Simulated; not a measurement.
# O on Cu(111): the work function

The potential energy of an electron, averaged over planes parallel to the surface, for a clean slab of Cu(111) and one with O on its upper face (PBE). Zero is each slab's Fermi level.

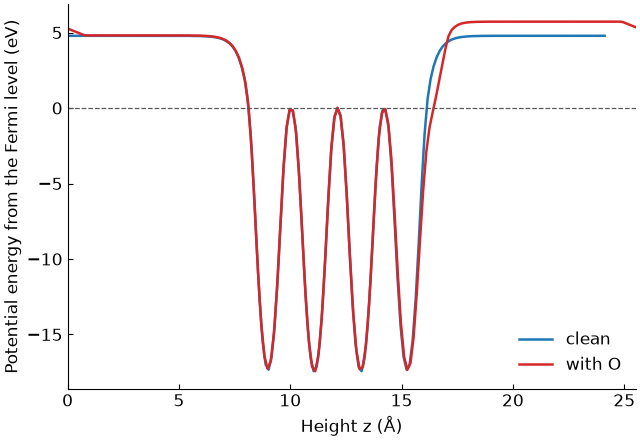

There is one O atom to 22.6 Å² of surface. O raises the work function of the covered face from 4.79 to 5.72 eV; the bare lower face of the same slab stays at 4.81 eV. A rise means that the layer carries a dipole with its negative end outwards, of 0.12 e Å for each adsorbate. The slopes at the cell's edges are the counter-step of the dipole correction.

Unless a measurement is named, the values are calculated.

What the underlying runs cost (PBE, cutoff 420 eV), all on 4 threads of Arm Neoverse V2, shared host:

| run | formula | atoms | k-mesh | wall time |
| --- | --- | --- | --- | --- |
| relaxation of atoms | Cu | 4 | 12×12×1 | 3.6 s |
| relaxation of atoms and DOS | Cu16O | 17 | 6×6×1 | 1.9 min |
